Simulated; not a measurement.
# Lattice dynamics of NaTe3I (built on the sites of a database entry of KIO3), part 2 of 2

The cell of NaTe3I (built on the sites of a database entry of KIO3) is at rest. What are its phonons? After the zone centre comes a 2×2×2 q mesh on a 6×6×6 k mesh.

DFT PBE+D4, scalar-relativistic, plane waves, PAW.

So far. Step 2 (Zone-centre response): Before it was imposed, the acoustic sum rule was missed by 5.5e-5 eV/Å². Small misses are needed for a sound result but don't prove that mesh and cutoff are converged. The lowest optical mode is imaginary, 31.7i cm⁻¹, so the energy falls along it.

The structure was built from a prototype and need not be the compound's stable phase.

## (3) Phonons on a q mesh

Stability and thermal properties need the whole zone. Linear response on a 2×2×2 q mesh gives force constants as far as a supercell of that size would.

input.yaml reads:

```yaml
crystal:
  lattice:
    - [4.2751730163, 2.4682741648, 3.164554825]
    - [-4.2751730163, 2.4682741648, 3.164554825]
    - [0.0, -4.9365427106, 3.1645592078]
  atoms:
    - { symbol: Na, position: [0.0303492098, 0.0303492098, 0.0303492098] }
    - { symbol: I, position: [0.7226307282, 0.7226307282, 0.7226307282] }
    - { symbol: Te, position: [0.4278235127, 0.0962730368, 0.4278235127] }
    - { symbol: Te, position: [0.4278235127, 0.4278235127, 0.0962730368] }
    - { symbol: Te, position: [0.0962730368, 0.4278235127, 0.4278235127] }
kpoints:
  mp_grid: { grid: [6, 6, 6] }
hamiltonian:
  xc: pbe
  dispersion: d4
scf:
  occupations: { method: gaussian, width: 0.01 }
output:
  eigenvalues: true
phonons:
  method: dfpt
  qmesh: [2, 2, 2]
  temperatures: { t_max: 1000, t_step: 50 }
  qpath:
    path:
      - [[0.0, 0.0, 0.0], [0.5, 0.0, 0.0], [0.5, -0.5, 0.5], [0.44062736, -0.55937264, 0.44062736]]
      - [[0.44062736, 0.44062736, 0.44062736], [0.0, 0.0, 0.0], [0.5, -0.5, 0.0]]
    npoints: 10
```

The run is started by

```bash
dft run input.yaml --threads 8 --pin off --max-ram 14336MiB --backend cpu --events-out ev --progress --plain --runs-dir out
```

Numbers of over 12 decimals in the logs are rounded to 6 here.

Log:

```text
Warning: phonons: the dynamical matrix that this run interpolates holds no multipole term above the dipole-dipole one, and a site of this crystal is no centre of inversion, so its interpolated transverse optical and acoustic branches and sound speeds can stay off near Gamma, and the density of states and the thermodynamics with them. What a run solves at a wave vector of phonons.qpoints, Gamma apart, where the deck admits one, is free of this, and under fd what a larger phonons.supercell samples
[...]
Crystal: 5 atoms, lattice volume = 200.360 Å³
Basis set: ecut = 420 eV, 3965 PW (Γ), exchange–correlation on 80×80×80 points (8 copies of the dense FFT grid, shifted against one another)
Bands: 45, of which v1, the nominal top of the filled ones, is band 37 counted from 1 (36 counted from 0)
Symmetry: 6 space group operations
k-points: 32 of 216 (time reversal used)
[...]
SCF iter   1: F=—  HF=-29941.519926 eV  |F-HF|=—  |Δ(HF+E_count)|=         —  Δρ=3.23e-3  dr2=2.73e-2  ethr=1.77e-3  ⟨swp⟩=9.2  Hψ=6598  notcnv=0  defer=1
[...]
SCF iter  11: F=-29941.513136 eV  HF=-29941.513136 eV  |F-HF|=7.28e-12  |Δ(HF+E_count)|=  2.18e-11  Δρ=3.76e-8  dr2=3.67e-12  ethr=1.00e-12  ⟨swp⟩=14.9  Hψ=8416  notcnv=0
SCF 1 converged in 11 iterations: F = -29941.513136 eV  dr2 = 3.67e-12
[...]
iter 1 solved again at ethr=8.06e-7 eV; its pass at ethr=3.10e-3 eV (dr2=5.96e-4 eV) is discarded
SCF iter   1: F=—  HF=-29941.513142 eV  |F-HF|=—  |Δ(HF+E_count)|=         —  Δρ=1.76e-6  dr2=1.39e-8  ethr=8.06e-7  ⟨swp⟩=4.8  Hψ=10977  notcnv=0
eigensolver tolerance schedule: the retry pair's looser diagonalisation over-reported the residual by 42763.95 of it (diagonalisation noise at an unbounded share of the residual, at the tolerance the schedule requests for it); recorded, not acted on — ethr = c·dr2/N_el stays at c = 1.0e-1
[...]
SCF iter   2: F=—  HF=-29941.513136 eV  |F-HF|=—  |Δ(HF+E_count)|=   6.06e-6  Δρ=1.23e-6  dr2=6.91e-9  ethr=1.88e-11  ⟨swp⟩=4.0  Hψ=3817  notcnv=0
[...]
SCF iter   9: F=-29941.513136 eV  HF=-29941.513136 eV  |F-HF|=3.64e-12  |Δ(HF+E_count)|=    0.00e0  Δρ=1.50e-8  dr2=7.29e-13  ethr=1.00e-12  ⟨swp⟩=3.0  Hψ=3039  notcnv=0
SCF 2 converged in 9 iterations: F = -29941.513136 eV  dr2 = 7.29e-13
k-points: 68 of 216 (irreducible under 2 space group operations, time reversal used)
[...]
SCF iter   7: F=-29941.513136 eV  HF=-29941.513136 eV  |F-HF|=8.37e-11  |Δ(HF+E_count)|=  2.18e-11  Δρ=1.58e-7  dr2=9.08e-11  ethr=1.00e-12  ⟨swp⟩=14.1  Hψ=14122  notcnv=0
SCF 3 converged in 7 iterations: F = -29941.513136 eV  dr2 = 9.08e-11
NSCF: frozen V_eff on 25 k-points
[...]
── the response to a field inside a basis, on 6×6×6 k-points: an SCF that follows is theirs, and a resumed run solves both again ──
Bands: 38, of which v1, the nominal top of the filled ones, is band 37 counted from 1 (36 counted from 0)
k-points: 28 of 216 (time reversal used)
[...]
Eigensolver: Dense (28 Hₖ)
SCF iter   1: F=—  HF=-29941.454548 eV  |F-HF|=—  |Δ(HF+E_count)|=         —  Δρ=1.29e-4  dr2=1.32e-5  ethr=1.00e-1
[...]
SCF iter   4: F=-29941.454573 eV  HF=-29941.454573 eV  |F-HF|=3.21e-8  |Δ(HF+E_count)|=   1.36e-7  Δρ=3.97e-6  dr2=4.39e-8  ethr=4.36e-10
SCF 1 converged in 4 iterations: F = -29941.454573 eV  dr2 = 4.39e-8
[...]
SCF converged after 11 iterations
Free energy (F): -29941.513136 eV
[...]
Internal energy: -29941.513136 eV  (E = F + TS)
E sigma→0 (E₀):  -29941.513136 eV
Fermi energy:    5.313203 eV
[...]
--- Band table (eV; the first three rows and the last of 32) ---
  k-point 0: bands = [... 33 lower, 3.1396, 3.4339, 4.2520, 4.2520, 5.3993, 7.1730, 7.1730, 8.1029, ... 4 higher]
  k-point 1: bands = [... 33 lower, 3.1839, 3.4262, 4.1714, 4.3628, 5.4930, 6.9372, 7.1315, 8.5189, ... 4 higher]
  k-point 2: bands = [... 33 lower, 3.2031, 3.6422, 4.0509, 4.6328, 5.5519, 6.6757, 7.1302, 8.9838, ... 4 higher]
  k-point 31: bands = [... 33 lower, 3.7121, 3.7121, 5.2267, 5.2267, 6.4856, 6.6582, 6.6582, 8.7227, ... 4 higher]
--- Phonons (Γ-DFPT): 6 representative perturbations + reference (Σ response iterations 23) ---
  ASR residual: 5.808e-5 → 0.000e0 eV/Å²; symmetrization residual: 8.486e-6 eV/Å²
[...]
ASR residual per site (eV/Å²): 4.66e-6 4.20e-6 5.19e-5 5.81e-5 5.19e-5
[...]
Unit cell's response to a homogeneous field: 3 representative field directions (Σ response iterations 18)
  ε∞ (high-frequency dielectric tensor):
        9.602091     0.000000     0.000000
        0.000000     9.602091    -0.000002
        0.000000    -0.000002     5.592346
  ε⁰ (static dielectric tensor): not given — the deck does not say what the cell's rigid motions are, and on a molecule in a box or a wire the rigid rotations would enter the sum over the modes at Γ. For a crystal or a slab, whose only rigid motions are the translations, set phonons.rigid_motions: translations.
  Born effective charges Z* (e; rows j = field, columns β = displacement):
    site 0:
         0.98928    0.00000   -0.00000
         0.00000    0.98928    0.00000
         0.00000    0.00000    1.51725
    site 1:
        -2.86226    0.00000   -0.00000
         0.00000   -2.86226    0.00000
         0.00000    0.00000   -1.00352
    site 2:
         1.56872   -1.63574    0.68489
        -1.63574   -0.32007   -0.39542
        -0.27134    0.15666   -0.17124
    site 3:
        -1.26447    0.00000   -0.00000
        -0.00000    2.51312    0.79084
        -0.00000   -0.31332   -0.17124
    site 4:
         1.56872    1.63574   -0.68489
         1.63574   -0.32007   -0.39542
         0.27134    0.15666   -0.17124
  Z* charge neutrality: 2.866e-3 e pre-enforcement
  solved inside a basis spanned on the 6×6×6 k-mesh, on 6×6×6 k-points, its susceptibility summed on 10×10×10: ε∞ is read to err by 3.8e-2, Z* by 2.0e-2 e; Z* is corrected for what the basis lacks
  optical modes at Γ without the LO–TO term, one row a degenerate level:
      ω (cm⁻¹)  modes    IR ((D/Å)²/amu)
        -31.66      1             0.0000
        -27.12      2             4.0679
         61.90      2             1.5937
         70.23      2             0.9218
         74.26      1             0.0115
        131.99      2             2.9918
        188.74      1             0.0650
        230.31      1             2.4859
  optical modes at Γ + LO–TO along q̂ = [1.0000, 0.0000, 0.0000]:
      ω (cm⁻¹)  modes    IR ((D/Å)²/amu)
        -31.66      1             0.0000
        -27.12      1             2.0340
         27.54      1             0.7917
         61.90      1             0.7968
         66.18      1             0.1916
         70.23      1             0.4609
         74.26      1             0.0115
         78.21      1             1.5188
        131.99      1             1.4959
        139.65      1             2.2855
        188.74      1             0.0650
        230.31      1             2.4859
  optical modes at Γ + LO–TO along q̂ = [0.0000, 1.0000, 0.0000]:
      ω (cm⁻¹)  modes    IR ((D/Å)²/amu)
        -31.66      1             0.0000
        -27.12      1             2.0340
[...]
131.99      1             1.4959
        139.65      1             2.2855
        188.74      1             0.0650
        230.31      1             2.4859
  optical modes at Γ + LO–TO along q̂ = [0.0000, 0.0000, 1.0000]:
      ω (cm⁻¹)  modes    IR ((D/Å)²/amu)
        -31.66      1             0.0000
        -27.12      2             4.0679
         61.90      2             1.5937
         70.23      2             0.9218
         74.39      1             0.0094
        131.99      2             2.9918
        189.00      1             0.0401
        240.42      1             2.5129
--- Phonons (arbitrary-q DFPT): 4 irreducible q on the 2×2×2 mesh ---
  q = [0.0000, 0.0000, 0.0000] (star 1, of the zone-centre solve; hermiticity 2.02e-6, symmetrization 1.31e-7): -31.66 -27.12 -27.12 -0.00 0.00 0.00 61.90 61.90 70.23 70.23 74.26 131.99 131.99 188.74 230.31
  q = [0.0000, 0.0000, -0.5000] (star 3, 12 solved perturbations in 948 linear systems a pass and spin channel, the states on 112 of 216 k-point pairs; hermiticity 1.44e-5, symmetrization 9.69e-7): -35.04 -28.51 -17.83 16.70 33.11 38.97 58.28 61.59 64.68 73.71 74.22 131.18 140.75 190.42 232.84
  q = [0.0000, -0.5000, -0.5000] (star 3, 9 solved perturbations on 112 of 216 k-point pairs; hermiticity 1.37e-5, symmetrization 8.35e-7): -36.96 -21.56 -12.80 7.23 16.05 35.60 59.08 61.00 68.27 70.57 74.81 134.41 138.41 190.57 230.70
[...]
sum rule: each row above includes the acoustic sum rule's correction from the zone centre's row sums; it moved no ω² by more than (0.35 cm⁻¹)²
  mesh force constants: q→R imaginary residual 0.00e0; ASR residual 5.808e-5 → 0.000e0 eV/Å²; symmetrization residual 7.105e-15 eV/Å²
  interpolated dispersion: 53 rows × 15 modes
  density of states and harmonic sums: on the 12×12×12 q-mesh, interpolated from the force constants of a 2×2×2 supercell (with the dipole–dipole term)
  largest difference from the sums on the solved wave vectors: F 7.97e-2 eV, S 1.06e-4 and C_V 2.61e-5 eV/K
  zero-point energy: 0.068201 eV/cell   skipped modes (ω ≤ 0): 585, of them read as no rigid motion or as one in doubt: 582 (3.071e0 modes/cell left out, lowest -38.05 cm⁻¹)   left out of the sums: 2.05e-1 of the cell's modes: C_V's classical limit lies that fraction below 3 k_B per atom; for a crystal, a wire or a layer, F and S can be off by more, and a phonons.interpolated_qmesh denser along its periods is the remedy for the sampling
```

Elapsed: 7.3 min, on 8 threads of Arm Neoverse V2, shared host; peak memory 3 GiB; 56 min of CPU time.

This step gave:

| Property | Result |
| --- | --- |
| sum-rule residual before enforcement | 5.81e-5 eV/Å² |
| lowest frequency on the path | -37.61 cm⁻¹ |
| highest frequency on the path or at a solved wavevector | 240.4 cm⁻¹ |
| lowest mode on the q mesh (acoustic modes at Γ apart) | -36.96 cm⁻¹ |

Frequencies (cm⁻¹) solved at each irreducible wavevector; negative means imaginary. Frequencies by wavevector, by row:

```tsv
q in reciprocal lattice units	star	mode 1	mode 2	mode 3	mode 4	mode 13	mode 14	mode 15
0 0 0	1	-31.7	-27.1	-27.1	0	132	188.7	230.3
0 0 -0.5	3	-35	-28.5	-17.8	16.7	140.8	190.4	232.8
0 -0.5 -0.5	3	-37	-21.6	-12.8	7.2	138.4	190.6	230.7
-0.5 -0.5 -0.5	1	-36	-15.2	-15.2	17.8	131.2	189.8	233.8
```

Interpolated from a 2×2×2 q mesh, with the LO-TO term (at Γ the limit along the path; where Γ stands inside the path, tables give the limit on arrival). The phonon branches at the labelled points (cm⁻¹):

```tsv
point	branch 1	branch 2	branch 3	branch 4	branch 12	branch 13	branch 14	branch 15
Γ	-32	-27	0	0	132	137	189	233
L	-35	-28	-18	17	131	141	190	233
T	-36	-15	-15	18	131	131	190	234
P0	-36	-19	-19	18	132	132	191	233
jump to P2	-36	-19	-19	18	132	132	191	233
Γ	-32	-27	-27	0	132	132	189	240
F	-37	-22	-13	7	134	138	191	231
```

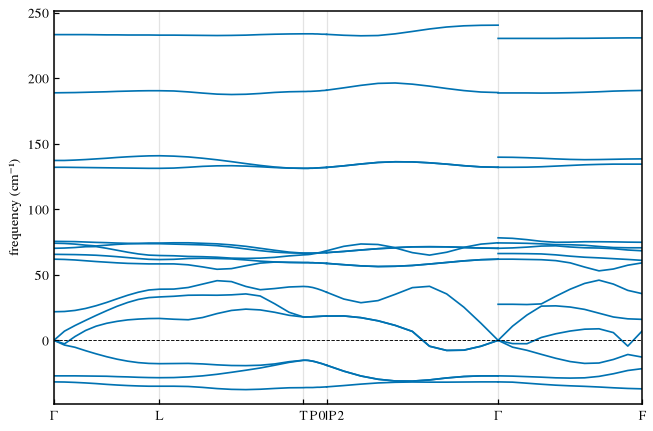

Phonon branches along the path.

The phonon density of states has structure finer than the step of the table below, so its rows give means over 20 cm⁻¹, whole bins alone (the curve runs from -37.5 to 242 cm⁻¹). Peaks (cm⁻¹: height): -27.5: 0.144, 22.5: 0.102, 72.5: 0.387, 132.5: 0.204, 187.5: 0.111, 232.5: 0.191.

Tetrahedra on a 12×12×12 mesh, mean over bins of 5 cm-1. Interpolated from a 2×2×2 q mesh. The phonon density of states by wavenumber; means over each step:

```tsv
wavenumber (cm⁻¹)	phonon density of states (1/cm⁻¹/cell)
-20	0.0793
0	0.0302
20	0.0746
40	0.0559
60	0.164
80	0.0860
100	0
120	0.0128
140	0.0872
160	0
180	0.0262
200	0.0238
220	0.0119
```

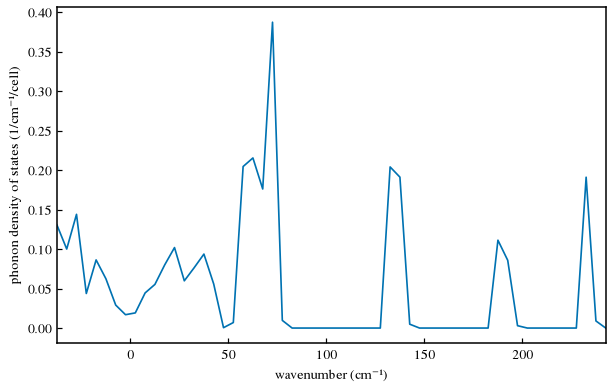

Phonon density of states against wavenumber.

The partial phonon density of states has structure finer than the step of the table below, so its rows give means over 20 cm⁻¹, whole bins alone (the curve runs from -47.9 to 257 cm⁻¹). Peaks (cm⁻¹: height): I 21.0: 0.0170, 59.3: 0.129, 72.8: 0.0931; Na -28.8: 0.0399, 22.9: 0.0191, 72.8: 0.0976, 231.8: 0.138; Te -34.5: 0.143, -17.3: 0.0587, 38.3: 0.0680, 59.3: 0.0750, 72.8: 0.136, 134.1: 0.228, 189.6: 0.134.

Phonopy on the run's constants, 9x9x9 mesh, Gaussian sigma 2.2 cm-1. Interpolated from a 2×2×2 q mesh. The partial phonon density of states by wavenumber; means over each step; values in 1/cm⁻¹/cell:

```tsv
wavenumber (cm⁻¹)	I	Na	Te
-20	0.00952	0.0216	0.0481
0	0.00508	0.00427	0.0175
20	0.0128	0.0130	0.0497
40	0.00973	0.00312	0.0433
60	0.0796	0.0276	0.0502
80	0.0274	0.0273	0.0384
100	0	0	0
120	4.9e-5	1.6e-5	0.00466
140	7.0e-4	5.5e-4	0.0942
160	0	0	0
180	1.6e-4	0.00172	0.0226
200	1.6e-4	0.00151	0.0237
220	4.3e-4	0.00896	8.6e-4
240	0.00169	0.0349	0.00343
```

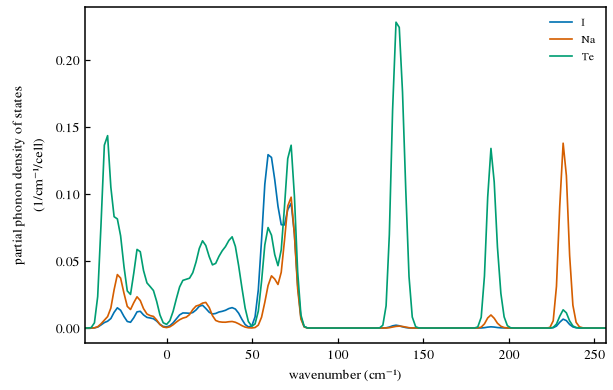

Partial phonon density of states, plotted against wavenumber.

Symmetry leaves 4 wavevectors to solve. The lowest mode among them, the acoustic zeros apart, lies at q = (0, -0.5, -0.5) and is imaginary, 37.0i cm⁻¹, so the energy falls along it.

## (4) Isotope substitution

An isotope changes the mass and not the force constants, so no new electronic calculation is needed; the shifts show which modes move this element.

The same force constants with the mass of Te changed from 127.600 to 129.906 u (phonopy, no LO-TO term). Both lists are sorted by frequency; levels can cross, so a row need not hold one and the same mode. Modes under 3 cm⁻¹ are left out. Isotope shifts, by row, the first 40 of 57 rows:

```tsv
q	rank	natural mass (cm⁻¹)	changed mass (cm⁻¹)
0 0 0	1	-31.66	-31.38
0 0 0	2	-27.12	-27
0 0 0	3	-27.12	-27
0 0 0	7	61.9	61.74
0 0 0	8	61.9	61.74
0 0 0	9	70.23	69.9
0 0 0	10	70.23	69.9
0 0 0	11	74.26	74.08
0 0 0	12	132	130.8
0 0 0	13	132	130.8
0 0 0	14	188.7	187.2
0 0 0	15	230.3	230.1
0 0 -0.5	1	-35.04	-34.74
0 0 -0.5	2	-28.51	-28.37
0 0 -0.5	3	-17.83	-17.72
0 0 -0.5	4	16.7	16.63
0 0 -0.5	5	33.11	32.84
0 0 -0.5	6	38.97	38.66
0 0 -0.5	7	58.28	58.08
0 0 -0.5	8	61.59	61.49
0 0 -0.5	9	64.68	64.6
0 0 -0.5	10	73.71	73.45
0 0 -0.5	11	74.22	73.93
0 0 -0.5	12	131.2	130
0 0 -0.5	13	140.8	139.5
0 0 -0.5	14	190.4	188.8
0 0 -0.5	15	232.8	232.7
0 -0.5 -0.5	1	-36.96	-36.66
0 -0.5 -0.5	2	-21.56	-21.46
0 -0.5 -0.5	3	-12.8	-12.73
0 -0.5 -0.5	4	7.23	7.19
0 -0.5 -0.5	5	16.05	15.96
0 -0.5 -0.5	6	35.6	35.31
0 -0.5 -0.5	7	59.08	58.84
0 -0.5 -0.5	8	61	60.92
0 -0.5 -0.5	9	68.27	67.98
0 -0.5 -0.5	10	70.57	70.29
0 -0.5 -0.5	11	74.81	74.56
0 -0.5 -0.5	12	134.4	133.2
0 -0.5 -0.5	13	138.4	137.2
```

A mode of this element alone would shift by -0.89 %. The highest zone-centre frequency without the field goes from 230.3 to 230.1 cm⁻¹ (-0.1 %).

## (5) Results

| Quantity | Value |
| --- | --- |
| space group (within 0.01 Å) | R3m |
| volume per atom | 40.1 Å³ |
| gap on the k-mesh | 0.173 eV |
| highest optical mode at the zone centre (no LO-TO term) | 230 cm⁻¹ |
| lowest optical zone-centre mode | -31.7 cm⁻¹ |
| lowest mode on the q mesh (acoustic modes at Γ apart) | -37.0 cm⁻¹ |
| highest frequency on the path or at a solved wavevector | 240 cm⁻¹ |
| imaginary modes on the 2×2×2 q mesh | yes |

What this shows: Modes are clearly imaginary (beyond 10i cm⁻¹) at 4 of the 4 irreducible wavevectors, most at q = (0, -0.5, -0.5) (37.0i cm⁻¹), so this structure is not a minimum of the energy. Without the field, the optical modes at Γ span -32 to 230 cm⁻¹ (negative means imaginary). The highest mode in this list at Γ, 230.3 cm⁻¹, is mostly motion of Na (86 % of the kinetic energy). The program warns that the interpolation holds no quadrupole term, so branches close to Γ can be off in this crystal. Spin-orbit coupling is left out, which can matter for the heavy elements here. In the phonons the program treats the change of the C6 weights of the dispersion term with coordination only in part. The starting cell was built on a prototype and not taken from a measurement, so the phase need not exist. These are harmonic frequencies at zero temperature: anharmonic shifts, linewidths and thermal expansion are left out.

[Logs are printed without paths, hosts, clocks, repeated set-up lines and the standing remarks that a program may print on its own settings, such as how far it seeks lower states.]

[Hosts, paths, dates, database ids (printed as entryN), source tags and the programs' standing remarks are cut or masked in the printed files.]
